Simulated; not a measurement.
Atomic calculation for Rf³⁺

- system: the Rf³⁺ ion in the configuration [Rn] 5f14 7s1 (high spin).
- method: non-relativistic Kohn-Sham, exchange-only LDA, spin-polarised, spherical densities, point nucleus (the in-house radial solver)

### Summary

- outcome: converged
- total energy: −34317.3028 hartree
- kinetic energy: 34317.3028 hartree
- electron–nucleus energy: −81364.8864 hartree
- Hartree energy: 13239.7432 hartree
- exchange–correlation energy: −509.462411 hartree
- radius at density 0.001 e/bohr³: 4.15 bohr
- SCF iterations: 15
- hardware: 1 CPU thread, shared host

### Remarks

Relativity is left out, which matters for an atom this heavy.

### Input file
```
Z 104
configuration [Rn] 5f14 7s1
relativity non-relativistic
functional lda,
spin polarised
nucleus point
```

Energies in input and log are in hartree, lengths in bohr.

### The program's output
```
1s      1   1.0000       -4760.57879818
2s      1   1.0000        -847.19247578
2p      1   3.0000        -823.26910392
3s      1   1.0000        -222.78841981
3p      1   3.0000        -210.71683231
3d      1   5.0000        -188.08274340
4s      1   1.0000         -60.42190891
4p      1   3.0000         -54.59985664
4d      1   5.0000         -43.65607468
4f      1   7.0000         -28.28531916
5s      1   1.0000         -14.18250456
5p      1   3.0000         -11.74800479
5d      1   5.0000          -7.38256206
5f      1   7.0000          -2.07718519
6s      1   1.0000          -2.76927808
6p      1   3.0000          -2.06771769
7s      1   1.0000          -0.87011333
1s      2   1.0000       -4760.57840287
2s      2   1.0000        -847.19224894
2p      2   3.0000        -823.26888665
3s      2   1.0000        -222.78824105
3p      2   3.0000        -210.71665408
3d      2   5.0000        -188.08256641
4s      2   1.0000         -60.42156757
4p      2   3.0000         -54.59951508
4d      2   5.0000         -43.65574180
4f      2   7.0000         -28.28502264
5s      2   1.0000         -14.18188380
5p      2   3.0000         -11.74732964
5d      2   5.0000          -7.38171815
5f      2   7.0000          -2.07554616
6s      2   1.0000          -2.76463090
6p      2   3.0000          -2.05987336
7s      2   0.0000          -0.79639358
Etot -34317.30277678566
Ekin 34317.30277111783
Encl -81364.88637498139
Eh 13239.743238453755
Exc -509.4624113758533
err 1.466722632822107e-08
it 15
```

### Orbitals

| orbital | occupation | energy (eV) | ⟨r⟩ (bohr) | outer maximum (bohr) |
| --- | --- | --- | --- | --- |
| 1s up | 1 | −129541.9 | 0.01453 | 0.00965 |
| 1s down | 1 | −129541.9 | 0.01453 | 0.00965 |
| 2s up | 1 | −23053.3 | 0.06054 | 0.0521 |
| 2s down | 1 | −23053.3 | 0.06054 | 0.0521 |
| 2p up | 3 | −22402.3 | 0.05097 | 0.0402 |
| 2p down | 3 | −22402.3 | 0.05097 | 0.0402 |
| 3s up | 1 | −6062.4 | 0.1493 | 0.140 |
| 3s down | 1 | −6062.4 | 0.1493 | 0.140 |
| 3p up | 3 | −5733.9 | 0.1411 | 0.130 |
| 3p down | 3 | −5733.9 | 0.1411 | 0.130 |
| 3d up | 5 | −5118.0 | 0.1217 | 0.101 |
| 3d down | 5 | −5118.0 | 0.1217 | 0.101 |
| 4s up | 1 | −1644.2 | 0.3120 | 0.300 |
| 4s down | 1 | −1644.2 | 0.3120 | 0.300 |
| 4p up | 3 | −1485.7 | 0.3095 | 0.295 |
| 4p down | 3 | −1485.7 | 0.3095 | 0.295 |
| 4d up | 5 | −1187.9 | 0.3017 | 0.281 |
| 4d down | 5 | −1187.9 | 0.3017 | 0.281 |
| 4f up | 7 | −769.683 | 0.2814 | 0.233 |
| 4f down | 7 | −769.675 | 0.2814 | 0.233 |
| 5s up | 1 | −385.926 | 0.6231 | 0.597 |
| 5s down | 1 | −385.909 | 0.6231 | 0.597 |
| 5p up | 3 | −319.679 | 0.6426 | 0.609 |
| 5p down | 3 | −319.661 | 0.6425 | 0.609 |
| 5d up | 5 | −200.890 | 0.6932 | 0.637 |
| 5d down | 5 | −200.867 | 0.6932 | 0.637 |
| 6s up | 1 | −75.356 | 1.390 | 1.27 |
| 6s down | 1 | −75.229 | 1.386 | 1.27 |
| 5f up | 7 | −56.523 | 0.8798 | 0.717 |
| 5f down | 7 | −56.478 | 0.8790 | 0.716 |
| 6p up | 3 | −56.265 | 1.540 | 1.37 |
| 6p down | 3 | −56.052 | 1.531 | 1.37 |
| 7s up | 1 | −23.677 | 3.174 | 2.96 |
| 7s down | 0 | −21.671 | 3.136 | 2.89 |

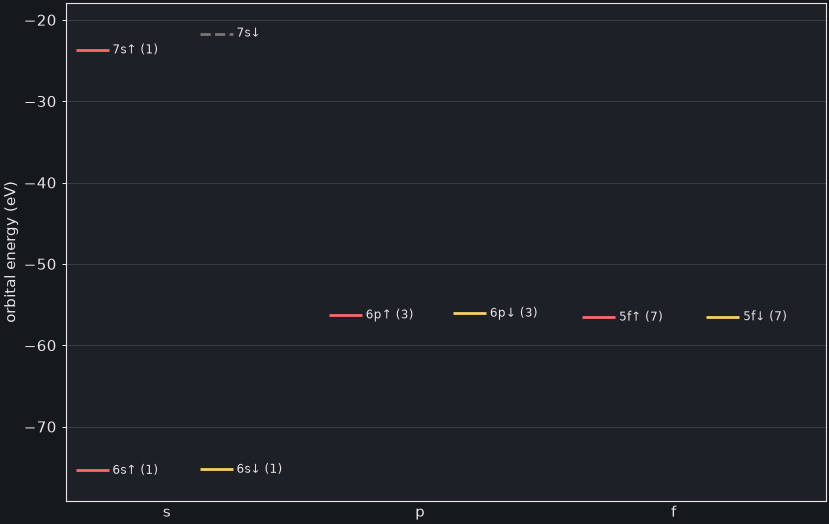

Figure 1. The outer levels are drawn by angular momentum (occupations in brackets, up spins at the left of each column and down spins at the right, empty levels dashed). The highest occupied level is 7s up at −23.7 eV. The highest 5 occupied levels, from the top down, are 7s up (−23.7 eV), 6p down (−56.1 eV), 6p up (−56.3 eV), 5f down (−56.5 eV), 5f up (−56.5 eV). The lowest empty level drawn is 7s down at −21.7 eV. The largest exchange splitting (down less up) among the shells drawn in both spins is that of 7s, 2.01 eV.

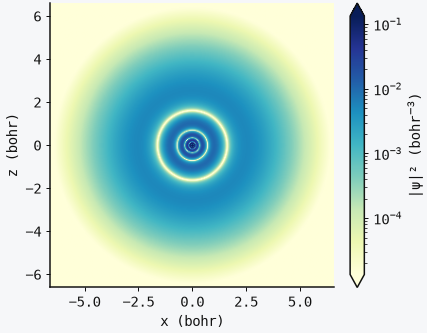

Figure 2. The 7s orbital of down spin. In the xz plane through the nucleus, the colour gives |ψ|² on a logarithmic scale. The radial function comes from the spherical calculation and is multiplied by a real spherical harmonic; the overall sign is chosen so that the largest lobe of P(r) is positive. It has no angular node and 6 radial nodes, at r = 0.0184, 0.0675, 0.164, 0.345, 0.710 and 1.62 bohr; only the outer 3 can be made out at this scale. The outermost maximum of P² lies at 2.89 bohr, ⟨r⟩ = 3.14 bohr, 90 % of the charge lies within 4.43 bohr, and the eigenvalue is −21.7 eV (the orbital is empty).

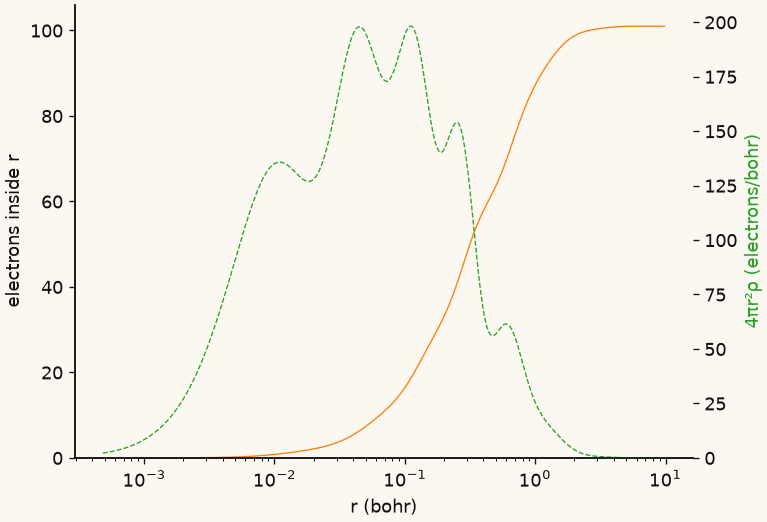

Figure 3. The number of electrons inside radius r (solid) and the radial density 4πr²ρ (dashed). The count levels off at 101 electrons. Half of them lie within 0.320 bohr, 90 % within 1.17 bohr and 99 % within 2.58 bohr. The radial density has minima at 0.0183, 0.0723, 0.189 and 0.470 bohr, where the count stands at 1.9, 11.4, 31.5 and 61.9; these part the shells that the density resolves.

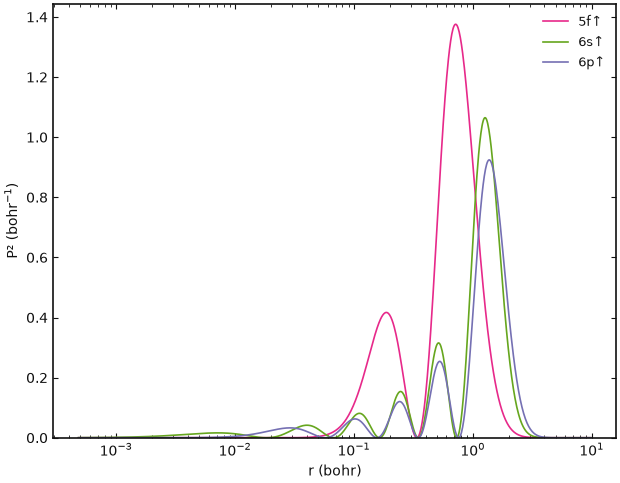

Figure 4. The radial probability densities P² of 5f up, 6p up and 6s up. 5f up: outer maximum at 0.717 bohr, ⟨r⟩ = 0.880 bohr, 1 node, eigenvalue −56.5 eV; 6s up: outer maximum at 1.27 bohr, ⟨r⟩ = 1.39 bohr, 5 nodes, eigenvalue −75.4 eV; 6p up: outer maximum at 1.37 bohr, ⟨r⟩ = 1.54 bohr, 4 nodes, eigenvalue −56.3 eV.

The run behind this took 0.5 s (wall time) on one thread (processor not recorded).
